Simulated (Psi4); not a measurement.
# NH2 (SMILES [NH2]) at UCAM-B3LYP/def2-TZVPPD

What is the vertical doublet–quartet gap of NH2 at UCAM-B3LYP/def2-TZVPPD? 

The results are computed with Psi4 1.11.

**1. The system as given**

NH2: 3 atoms, total charge 0, spin state doublet. SMILES: `[NH2]`. Geometry: relaxed at PBE0-D4/def2-TZVP.

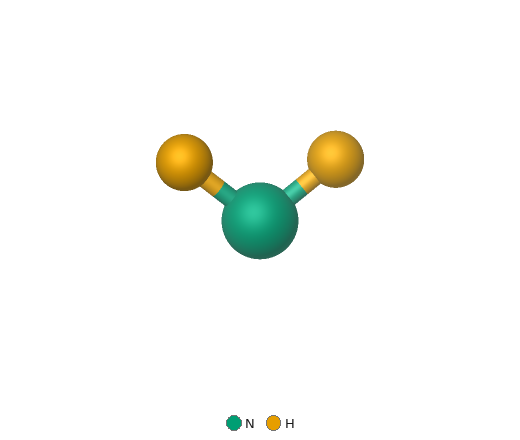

The structure, seen from a chosen angle (nitrogen teal, hydrogen amber).

**2. Energy and gradient at UCAM-B3LYP/def2-TZVPPD**

Input file run.py:

```python
import numpy as np
from ase.calculators.psi4 import Psi4
from ase import Atoms

atoms = Atoms(['N', 'H', 'H'], positions=[
    [0.337090, -0.200010, 0.166180],
    [0.130750, 0.805920, 0.159430],
    [-0.467840, -0.605900, -0.325600],
])
calc = Psi4(atoms=atoms, method='cam-b3lyp', basis='def2-TZVPPD', memory='2200MB', num_threads=1, charge=0, multiplicity=2, label='psi4-calc', reference='uks')
calc.psi4.set_options({'puream': True, 'e_convergence': 1e-09, 'd_convergence': 1e-08, 'scf_type': 'pk', 'dft_radial_points': 99, 'dft_spherical_points': 590, 'maxiter': 100})
atoms.calc = calc

forces = atoms.get_forces()
print(f'energy: {atoms.get_potential_energy():.6f} eV')
print('forces / eV A^-1')
print(np.round(forces, 5))
```

Started as:

```sh
python run.py
```

psi4-calc.dat:

```text
[...]
  Running in c1 symmetry.
[...]
  Nuclear repulsion =    7.543471872528530
[...]
  Multiplicity = 2
[...]
  Nalpha       = 5
  Nbeta        = 4
[...]
    Number of basis functions: 71
[...]
   @UKS iter   1:   -55.78942209263681   -4.61147e-01   6.39066e-03 ADIIS/DIIS
[...]
   @UKS iter  10:   -55.87870022038601   -7.54596e-12   4.97753e-09 DIIS
[...]
   @S^2 Observed:                7.532786427E-01
[...]
    Orbital Energies [Eh]
    ---------------------
    Alpha Occupied:
       1A    -14.424729     2A     -0.940061     3A     -0.546265
       4A     -0.403912     5A     -0.392841
    Alpha Virtual:
       6A      0.036876     7A      0.113158     8A      0.150751
       9A      0.159691    10A      0.187034    11A      0.204753
      12A      0.214086    13A      0.270898    14A      0.325853
      15A      0.326982    16A      0.341860    17A      0.387576
      18A      0.473105    19A      0.474587    20A      0.598412
      21A      0.609067    22A      0.620597    23A      0.662705
      24A      0.734977    25A      0.828871    26A      0.936162
[...]
  @UKS Final Energy:   -55.87870022038601
   => Energetics <=
    Nuclear Repulsion Energy =              7.5434718725285297
    One-Electron Energy =                 -90.1960780443483827
    Two-Electron Energy =                  32.2543513775280530
    DFT Exchange-Correlation Energy =      -5.4804454260942048
    Empirical Dispersion Energy =           0.0000000000000000
    VV10 Nonlocal Energy =                  0.0000000000000000
    Total Energy =                        -55.8787002203860084
[...]
 Multipole Moments:
 ------------------------------------------------------------------------------------
     Multipole            Electronic (a.u.)      Nuclear  (a.u.)        Total (a.u.)
 ------------------------------------------------------------------------------------
 L = 1.  Multiply by 2.5417464519 to convert [e a0] to [Debye]
 Dipole X            :          0.2632389           -0.8289275           -0.5656886
 Dipole Y            :         -0.1561961            0.4918466            0.3356505
 Dipole Z            :          0.1297697           -0.4086399           -0.2788701
 Magnitude           :                                                    0.7144462
[...]
  -Total Gradient:
     Atom            X                  Y                   Z
    ------   -----------------  -----------------  -----------------
       1        0.002397369171    -0.001425931237     0.001181470812
       2       -0.000929823112     0.001349771995    -0.000372592639
       3       -0.001467387490     0.000076065119    -0.000808800005
[...]
```

Standard output:

```text
energy: -1520.536882 eV
forces / eV A^-1
[[-0.12328  0.07332 -0.06075]
 [ 0.04781 -0.06941  0.01916]
 [ 0.07546 -0.00391  0.04159]]
```

It took 37 s on 1 thread of Intel Xeon at 2.50GHz (Skylake/Cascade Lake), shared host; peak memory 0.64 GiB.

**3. The quartet, same level**

Input file input.json:

```json
{
 "schema_name": "qcschema_input",
 "schema_version": 1,
 "molecule": {
  "schema_name": "qcschema_molecule",
  "schema_version": 2,
  "symbols": ["N", "H", "H"],
  "geometry": [0.63700778, -0.37796412, 0.31403469, 0.24708169, 1.52296808, 0.30127904, -0.88408947, -1.14498506, -0.61529483],
  "molecular_charge": 0,
  "molecular_multiplicity": 4,
  "fix_symmetry": "c1"
 },
 "driver": "gradient",
 "model": {
  "method": "cam-b3lyp",
  "basis": "def2-TZVPPD"
 },
 "keywords": {
  "reference": "uks",
  "puream": true,
  "e_convergence": 1e-09,
  "d_convergence": 1e-08,
  "scf_type": "pk",
  "dft_radial_points": 99,
  "dft_spherical_points": 590,
  "maxiter": 100,
  "scf_properties": ["MULLIKEN_CHARGES", "MAYER_INDICES", "WIBERG_LOWDIN_INDICES"]
 }
}
```

Started as:

```sh
psi4 --qcschema input.json -n 1 --memory 2200MB
```

stdout (excerpt; [...] marks lines left out):

```text
[...]
  Running in c1 symmetry.
[...]
  Nuclear repulsion =    7.543471866975348
[...]
  Multiplicity = 4
[...]
  Nalpha       = 6
  Nbeta        = 3
[...]
    Number of basis functions: 71
[...]
   @UKS iter   1:   -55.58801422669024   -2.59739e-01   2.55194e-03 DIIS/ADIIS
[...]
   @UKS iter  10:   -55.60137672207399   -2.77112e-12   3.67748e-09 DIIS
[...]
   @S^2 Observed:                3.752761547E+00
[...]
  @UKS Final Energy:   -55.60137672207399
   => Energetics <=
    Nuclear Repulsion Energy =              7.5434718669753478
    One-Electron Energy =                 -88.6183721290286996
    Two-Electron Energy =                  30.8664021422898962
    DFT Exchange-Correlation Energy =      -5.3928786023105477
    Empirical Dispersion Energy =           0.0000000000000000
    VV10 Nonlocal Energy =                  0.0000000000000000
    Total Energy =                        -55.6013767220739936
[...]
 Multipole Moments:
 ------------------------------------------------------------------------------------
     Multipole            Electronic (a.u.)      Nuclear  (a.u.)        Total (a.u.)
 ------------------------------------------------------------------------------------
 L = 1.  Multiply by 2.5417464519 to convert [e a0] to [Debye]
 Dipole X            :          1.4528876           -0.9230241            0.5298635
 Dipole Y            :         -0.7776205            0.4940110           -0.2836096
 Dipole Z            :          0.0000000            0.0000000            0.0000000
 Magnitude           :                                                    0.6009906
[...]
  Mulliken Charges: (a.u.)
   Center  Symbol    Alpha    Beta     Spin     Total
       1     N     5.98677  2.37939  3.60737 -1.36616
       2     H     0.00662  0.31030 -0.30368  0.68308
       3     H     0.00661  0.31030 -0.30369  0.68308
   Total alpha =  6.00000, Total beta =  3.00000, Total charge =  0.00000
  Mayer Bond Indices:
  Total Bond Index:
  Irrep: 1 Size: 3 x 3
[...]
  -Total Gradient:
     Atom            X                  Y                   Z
    ------   -----------------  -----------------  -----------------
       1        0.003407362760    -0.001824811767    -0.000000000000
       2       -0.035434902515    -0.062112094829    -0.000000000001
       3        0.032027729838     0.063936804821     0.000000000001
[...]
```

The result, in JSON:

```text
{
 "driver": "gradient",
 "model": {
  "method": "cam-b3lyp",
  "basis": "def2-TZVPPD"
 },
 "success": true,
 "return_result": [0.0034073627604526147, -0.0018248117671933184, -1.6110470877854755e-13, -0.03543490251495214, -0.062112094828964015, -9.341661035352678e-13, 0.03202772983785848, 0.06393680482068378, 1.1111393727304245e-12],
 "properties": {
  "calcinfo_nbasis": 71,
  "calcinfo_nmo": 71,
  "calcinfo_nalpha": 6,
  "calcinfo_nbeta": 3,
  "calcinfo_natom": 3,
  "nuclear_repulsion_energy": 7.543471866975348,
  "return_energy": -55.601376722073994,
  "return_gradient": [0.0034073627604526147, -0.0018248117671933184, -1.6110470877854755e-13, -0.03543490251495214, -0.062112094828964015, -9.341661035352678e-13, 0.03202772983785848, 0.06393680482068378, 1.1111393727304245e-12],
  "scf_one_electron_energy": -88.6183721290287,
  "scf_two_electron_energy": 30.866402142289896,
  "scf_xc_energy": -5.392878602310548,
  "scf_dipole_moment": [0.5298634830568726, -0.2836095516321364, 6.073652866123003e-12],
  "scf_total_energy": -55.601376722073994,
  "scf_total_gradient": [0.0034073627604526147, -0.0018248117671933184, -1.6110470877854755e-13, -0.03543490251495214, -0.062112094828964015, -9.341661035352678e-13, 0.03202772983785848, 0.06393680482068378, 1.1111393727304245e-12],
  "scf_iterations": 10
 }
}
```

Wall time 33 s (1 thread of Intel Xeon at 2.50GHz (Skylake/Cascade Lake), shared host); peak memory 0.63 GiB.

**4. Results**

Level: UCAM-B3LYP/def2-TZVPPD.

| quantity | value |
| --- | --- |
| doublet: total energy | -55.87870 Eh |
| doublet: dipole moment | 1.82 D |
| doublet: HOMO energy (highest over α and β) | -10.30 eV |
| doublet: LUMO energy (lowest over α and β) | -1.77 eV |
| doublet: ⟨S²⟩ | 0.753 |
| doublet: largest force on an atom | 0.156 eV/Å |
| quartet: total energy | -55.60138 Eh |
| quartet: dipole moment | 1.53 D |
| quartet: HOMO energy (highest over α and β) | -3.68 eV |
| quartet: ⟨S²⟩ | 3.753 |
| quartet: largest force on an atom | 3.677 eV/Å |
| vertical energy of the quartet above the doublet | 7.546 eV |

**Reading.** At this shape the quartet lies 7.55 eV (728 kJ/mol) above the doublet. Mulliken charges (quartet) run from -1.37 on N1 to +0.68 on H2; in a basis this large or diffuse they mean little.
